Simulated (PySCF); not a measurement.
Excited-state calculation of C2H11GaN2

The run: excited-state calculation of C2H11GaN2, SMILES CC[NH][GaH2-][NH3+]. Method and program: TDDFT B3LYP/def2-SVPD, vertical, gas phase, core orbitals frozen in the response (PySCF 2.14.0).

The geometry comes from this level: GFN2-xTB.

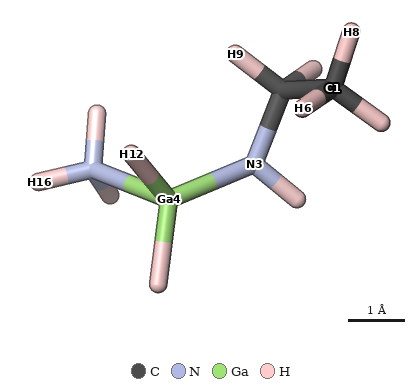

The structure (stick view, seen at a tilt; atoms are numbered from 1 in the order of the input). Sticks mark near contacts. Bond lengths as drawn: C–C 1.53 Å, C–H 1.09 to 1.10 Å, C–N 1.46 Å, Ga–H 1.54 to 1.55 Å, Ga–N 1.84 to 2.18 Å and H–N 1.02 Å.

The input:
```
{"job": {"kind": "uv", "xc": "B3LYP", "basis": "def2-SVPD", "nstates": 8, "ntriplets": 3}, "charge": 0, "multiplicity": 1}
C     -2.476339    -0.172212     0.271346
C     -1.172407    -0.138314     1.067306
N     -0.074334    -0.822807     0.397423
Ga     1.012425     0.018165    -0.827115
N      2.599634     0.591968     0.545104
H     -2.306028     0.270105    -0.711943
H     -2.809597    -1.199671     0.133399
H     -3.257162     0.384939     0.784587
H     -0.872560     0.907846     1.206482
H     -1.341322    -0.577797     2.061583
H     -0.323357    -1.797420     0.254174
H      0.654414     1.446990    -1.297283
H      1.828324    -0.903381    -1.757038
H      2.962323    -0.261976     0.966062
H      2.191827     1.154290     1.290250
H      3.376559     1.108219     0.139219
```

The first line tells a small driver script what to run in PySCF; the rest is the geometry in Å.

Command:
```bash
OMP_NUM_THREADS=1 python <driver script> task.json out
```

The program's output:
```
coarse grid: 55208 points
cycle   1  E = -2116.7932271696  dE = -3.613e-01  |g| = 7.370e-01  |ddm| = 5.395e+00
cycle   2  E = -2116.6311111355  dE =  1.621e-01  |g| = 1.143e+00  |ddm| = 3.929e+00
cycle   3  E = -2116.8876061967  dE = -2.565e-01  |g| = 1.847e-01  |ddm| = 3.297e+00
cycle   4  E = -2116.8951020599  dE = -7.496e-03  |g| = 4.154e-02  |ddm| = 2.683e-01
cycle   5  E = -2116.8954048556  dE = -3.028e-04  |g| = 1.057e-02  |ddm| = 8.726e-02
cycle   6  E = -2116.8954309338  dE = -2.608e-05  |g| = 3.509e-03  |ddm| = 1.990e-02
cycle   7  E = -2116.8954336338  dE = -2.700e-06  |g| = 5.748e-04  |ddm| = 4.969e-03
final grid: 116784 points
cycle   8  E = -2116.8953991078  dE = -1.063e-07  |g| = 7.747e-04  |ddm| = 1.682e-02
cycle   9  E = -2116.8953989918  dE =  1.160e-07  |g| = 1.105e-03  |ddm| = 2.432e-03
cycle  10  E = -2116.8953992369  dE = -2.451e-07  |g| = 6.054e-05  |ddm| = 1.196e-03
cycle  11  E = -2116.8953992378  dE = -8.968e-10  |g| = 1.618e-05  |ddm| = 1.045e-04
```

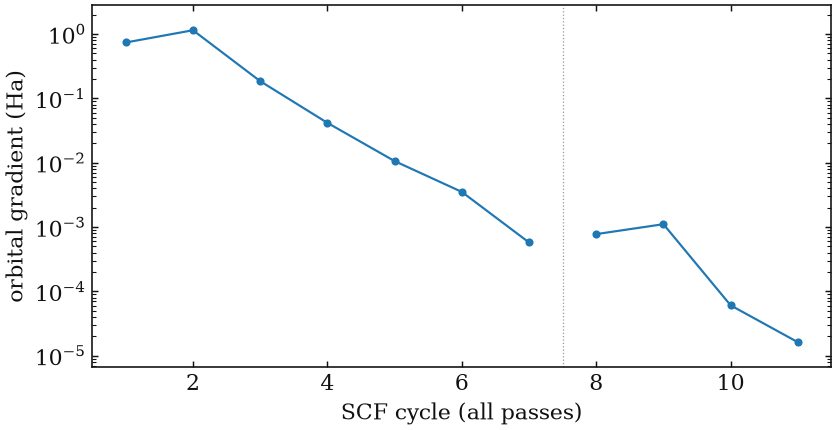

Convergence of the self-consistent field: orbital gradient against the SCF cycle. The dotted line marks the change from a coarse to the final integration grid. The first 7 cycles use a coarse grid, the final grid takes over at cycle 8, and the field converges after 11 cycles in all.

```
converged SCF energy = -2116.8953992378

Static polarisability (au): isotropic 79.646, principal 71.857 75.025 92.055

Singlet excitations
state   eV       nm        f      main configurations
  1   4.4315    279.8   0.05852   H->L 0.98
  2   5.3285    232.7   0.01294   H->L+1 0.94
  3   5.8000    213.8   0.00346   H->L+2 0.93
  4   5.9998    206.6   0.01211   H-1->L 0.98
  5   6.0515    204.9   0.02679   H->L+3 0.88
  6   6.1413    201.9   0.04574   H->L+4 0.86
  7   6.2647    197.9   0.03291   H->L+5 0.83
  8   6.5134    190.4   0.02817   H->L+6 0.57, H->L+7 0.33

Triplet excitations (Tamm-Dancoff, eV): 4.2118 5.0410 5.7418
```

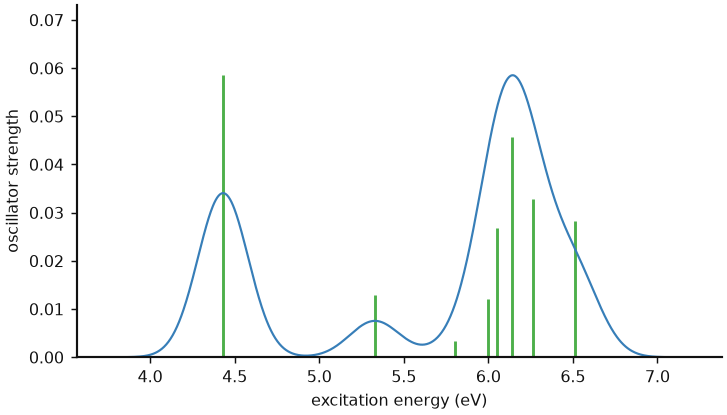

Computed excitations as sticks (degenerate states added up, dark ones marked on the axis), with a Gaussian envelope of 0.35 eV full width at half maximum, scaled to the tallest. Of the 8 states the lowest lies at 4.43 eV (f = 0.059); the strongest line is at 4.43 eV, or 280 nm (f = 0.059).

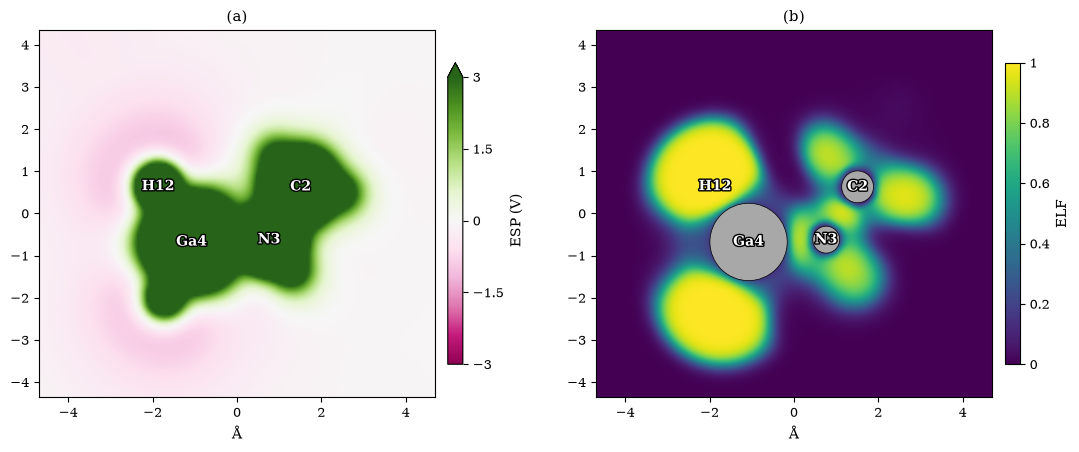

(a) electrostatic potential; (b) ELF on the plane of atoms C2, N3 and Ga4. Grey discs, where drawn, cover atomic cores. Atoms in the plane: C, N, Ga and H. C–N (1.46 Å): the ELF peaks at about 0.95 between the atoms (a covalent bond). Ga–N (1.84 Å): the ELF peaks at about 0.90 in the valence shell of N, 0.6 Å from its nucleus, and is about 0.35 at the midpoint. Ga–H (1.55 Å): the ELF climbs to about 1 towards the hydrogen, as it does in any bond to H.

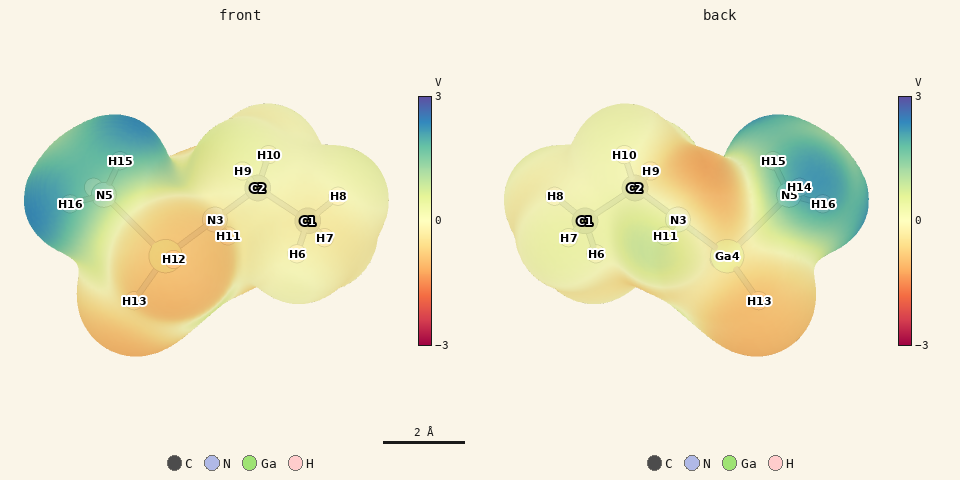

The molecular electrostatic potential painted on the density surface at 0.002 e/bohr³, seen face on and from behind; the colour scale runs from red (negative) to blue (positive).

Key numbers:

- outcome: converged
- total energy: −2116.895399 hartree
- HOMO: −5.59 eV
- LUMO: −0.48 eV
- dipole moment: 4.00 D
- mean polarisability: 79.65 a.u.
- lowest singlet excitation: 4.43 eV
- hardware: 1 CPU thread, shared host
- wall time: 61 s
- peak memory: 0.78 GiB

Spin–orbit coupling is left out, which matters for the heavy atoms.

Hardware used: one thread of Arm Neoverse N1. The machine was shared with other jobs.
